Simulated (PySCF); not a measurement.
# AlF under other conditions

How does AlF answer to another spin, charge, distance or environment?

Computed with PySCF 2.14.0. Level: each script names its method and basis.

1 further run of the same task is left out (it didn't finish).

## Step 1: Where the work starts

AlF: 2 atoms, charge 0, spin multiplicity 1.

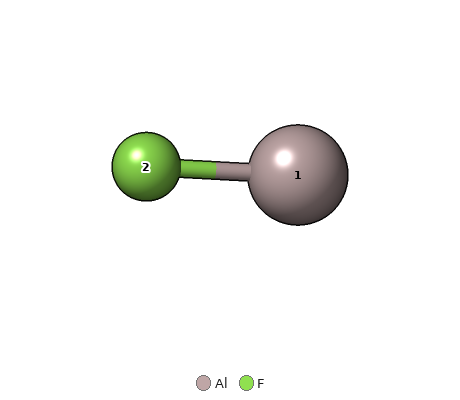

The starting geometry (aluminium light grey, fluorine green); atoms are numbered from 1 in the order of the file.

## Step 2: Base script

input.py reads:

```python
from pyscf import gto, scf, cc

mol = gto.M(
    atom='Al 0 0 0; F 0 0 1.629',
    basis='cc-pcvdz',
    charge=0,
    spin=0,
    verbose=3,
)
mf = scf.RHF(mol)
mf.kernel()
mycc = cc.CCSD(mf)
mycc.kernel()
mf.dip_moment()
print('orbital energies (hartree):', mf.mo_energy[..., max(0, mol.nelec[1]-3):mol.nelec[0]+3].round(4))
```

The run is started by

```
> OMP_NUM_THREADS=1 python input.py
```

Its log is not repeated here.

It gives: E(SCF) = -341.422057 Eh, E(CCSD) − E(SCF) = -0.49054 Eh, μ = 1.33 D (of the SCF density).

The bond length is a typed value, not an optimised one.

## Step 3: Electric field 0.2 a.u.

Variant 1 changes electric field: none → 0.2 a.u.

Changes to input.py since step 2:

```diff
@@ -10,2 +10,7 @@
 mf = scf.RHF(mol)
+field = 0.2  # electric field along z, atomic units
+h = mf.get_hcore() + field*mol.intor('int1e_r')[2]
+mf.get_hcore = lambda *args: h
+e_nuc = mol.energy_nuc() - field*mol.atom_charges() @ mol.atom_coords()[:, 2]
+mf.energy_nuc = lambda *args: e_nuc
 mf.kernel()
```

The run is started by

```
> OMP_NUM_THREADS=1 python input.py
```

Standard output:

```text
converged SCF energy = -341.915002193582
E(CCSD) = -342.4659438584425  E_corr = -0.5509416648607943
Dipole moment(X, Y, Z, Debye): -0.00000, -0.00000, 16.30775
orbital energies (hartree): [-0.4996 -0.4996 -0.3816 -0.0661 -0.0661 -0.0252]
```

It took 4.7 s on 1 thread of Arm Neoverse N1, shared host.

The electric field (0.2 a.u.) was meant as a poor choice, so the numbers below may not describe AlF as the base run means it. Result: E(SCF) = -341.915002 Eh, E(CCSD) − E(SCF) = -0.55094 Eh, μ = 16.31 D (reversed against the base) (of the SCF density).

## Step 4: PCM, ε = 32.6

Variant 2 changes solvent: none (gas phase) → PCM, ε = 32.6; step after the SCF: ccsd → analyze.

input.py reads:

```python
from pyscf import gto, scf, solvent

mol = gto.M(
    atom='Al 0 0 0; F 0 0 1.629',
    basis='cc-pcvdz',
    charge=0,
    spin=0,
    verbose=3,
)
mf = scf.RHF(mol)
mf = solvent.PCM(mf)
mf.with_solvent.eps = 32.6
mf.kernel()
mf.analyze()
print('orbital energies (hartree):', mf.mo_energy[..., max(0, mol.nelec[1]-3):mol.nelec[0]+3].round(4))
```

The run is started by

```
> OMP_NUM_THREADS=1 python input.py
```

Standard output:

```text
WARN: PCM is an experimental feature. It is still in testing.
Features and APIs may be changed in the future.

converged SCF energy = -341.430403153071
**** MO energy ****
MO #1   energy= -58.491837727599   occ= 2
MO #2   energy= -26.2531202568747  occ= 2
MO #3   energy= -4.9030224436971   occ= 2
MO #4   energy= -3.21413833046279  occ= 2
MO #5   energy= -3.21139570159591  occ= 2
MO #6   energy= -3.2113957015959   occ= 2
MO #7   energy= -1.54373455215782  occ= 2
MO #8   energy= -0.676531692263055 occ= 2
MO #9   energy= -0.618584851054163 occ= 2
MO #10  energy= -0.618584851054123 occ= 2
MO #11  energy= -0.319361384457366 occ= 2
MO #12  energy= 0.0691704199689036 occ= 0
MO #13  energy= 0.0691704199689366 occ= 0
MO #14  energy= 0.13673414841314   occ= 0
MO #15  energy= 0.307847569306368  occ= 0
MO #16  energy= 0.37792450881637   occ= 0
MO #17  energy= 0.377924508816399  occ= 0
MO #18  energy= 0.436415067244374  occ= 0
MO #19  energy= 0.436422086920123  occ= 0
MO #20  energy= 0.441329353658374  occ= 0
MO #21  energy= 0.508958905598207  occ= 0
MO #22  energy= 0.508958905598296  occ= 0
MO #23  energy= 0.722258074570583  occ= 0
MO #24  energy= 1.61643545768427   occ= 0
MO #25  energy= 1.61643545768431   occ= 0
MO #26  energy= 1.61845565832417   occ= 0
MO #27  energy= 2.51419394292979   occ= 0
MO #28  energy= 4.01269378866225   occ= 0
MO #29  energy= 4.01269454034665   occ= 0
MO #30  energy= 4.03225457711521   occ= 0
MO #31  energy= 4.03225457711523   occ= 0
MO #32  energy= 4.08268991564881   occ= 0
MO #33  energy= 5.38315955022082   occ= 0
MO #34  energy= 5.38315955022091   occ= 0
MO #35  energy= 5.4734293865987    occ= 0
MO #36  energy= 8.83043521007052   occ= 0
MO #37  energy= 8.87449015285531   occ= 0
MO #38  energy= 8.8744901781529    occ= 0
MO #39  energy= 8.88037225658712   occ= 0
MO #40  energy= 8.8803722565872    occ= 0
MO #41  energy= 8.89709363939729   occ= 0
MO #42  energy= 43.2785547957733   occ= 0
MO #43  energy= 48.9076902228142   occ= 0
MO #44  energy= 48.9076902228142   occ= 0
MO #45  energy= 49.0040768593033   occ= 0
 ** Mulliken atomic charges  **
charge of    0Al =      0.58950
charge of    1F =     -0.58950
Dipole moment(X, Y, Z, Debye): -0.00000, -0.00000, -1.38768
orbital energies (hartree): [-0.6186 -0.6186 -0.3194  0.0692  0.0692  0.1367]
```

Run time: 2.9 s. Hardware: 1 thread of Arm Neoverse N1, shared host.

Outcome: E(SCF) = -341.430403 Eh (-0.2271 eV from the base), μ = 1.39 D.

## Step 5: Bond 1.824 Å

Variant 3 changes bond length: 1.629 Å → 1.824 Å.

Changes to input.py since step 2:

```diff
@@ -3,3 +3,3 @@
 mol = gto.M(
-    atom='Al 0 0 0; F 0 0 1.629',
+    atom='Al 0 0 0; F 0 0 1.824',
     basis='cc-pcvdz',
```

The run is started by

```
> OMP_NUM_THREADS=1 python input.py
```

Standard output:

```text
converged SCF energy = -341.417028736751
E(CCSD) = -341.9103134998294  E_corr = -0.4932847630783406
Dipole moment(X, Y, Z, Debye):  0.00000,  0.00000, -2.36262
orbital energies (hartree): [-0.5641 -0.5641 -0.3502  0.0396  0.0396  0.1225]
```

Wall time 3.2 s (1 thread of Arm Neoverse N1, shared host).

Result: E(SCF) = -341.417029 Eh (+0.1368 eV from the base), E(CCSD) − E(SCF) = -0.49328 Eh, μ = 2.36 D (of the SCF density).

## Step 6: Electric field 0.001 a.u.

Variant 4 changes electric field: none → 0.001 a.u.

Changes to input.py since step 2:

```diff
@@ -10,2 +10,7 @@
 mf = scf.RHF(mol)
+field = 0.001  # electric field along z, atomic units
+h = mf.get_hcore() + field*mol.intor('int1e_r')[2]
+mf.get_hcore = lambda *args: h
+e_nuc = mol.energy_nuc() - field*mol.atom_charges() @ mol.atom_coords()[:, 2]
+mf.energy_nuc = lambda *args: e_nuc
 mf.kernel()
```

The run is started by

```
> OMP_NUM_THREADS=1 python input.py
```

Standard output:

```text
converged SCF energy = -341.421549711823
E(CCSD) = -341.9121243767519  E_corr = -0.4905746649285044
Dipole moment(X, Y, Z, Debye):  0.00000, -0.00000, -1.25355
orbital energies (hartree): [-0.6138 -0.6138 -0.3375  0.0492  0.0492  0.1307]
```

It took 3.2 s on 1 thread of Arm Neoverse N1, shared host.

Result: E(SCF) = -341.421550 Eh (+0.0138 eV from the base), E(CCSD) − E(SCF) = -0.49057 Eh, μ = 1.25 D (of the SCF density).

## Step 7: Side by side

| run | E(SCF) (hartree) | from base (eV) | gap (eV) | SCF dipole (D) | after the SCF |
| --- | --- | --- | --- | --- | --- |
| base | -341.422057 | 0 | 10.51 | 1.33 | CCSD correlation -13.348 eV |
| electric field 0.2 a.u. (poor choice) | -341.915002 | not comparable | 8.59 | 16.31 | CCSD correlation -14.992 eV |
| PCM, ε = 32.6 | -341.430403 | -0.2271 | 10.57 | 1.39 | n/a |
| bond 1.824 Å | -341.417029 | +0.1368 | 10.61 | 2.36 | CCSD correlation -13.423 eV |
| electric field 0.001 a.u. | -341.421550 | +0.0138 | 10.52 | 1.25 | CCSD correlation -13.349 eV |

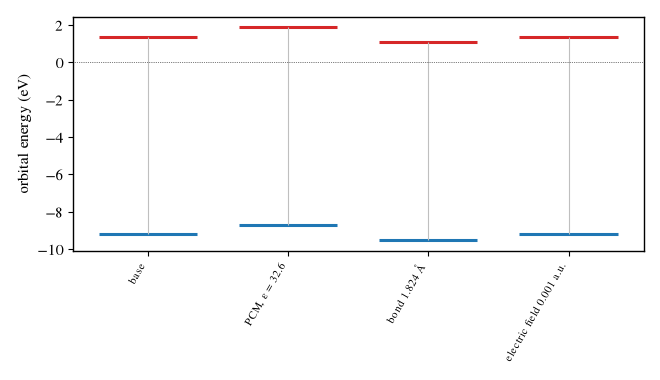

Highest filled (blue) and lowest empty (red) level of each run. Unsound runs are left out.

Of the runs whose energies can be compared, “PCM, ε = 32.6” moves the SCF energy most (-0.227 eV). A continuum solvent with ε = 32.6 lowers the energy by 0.227 eV. Rows marked «poor choice» come from settings spoiled on purpose.
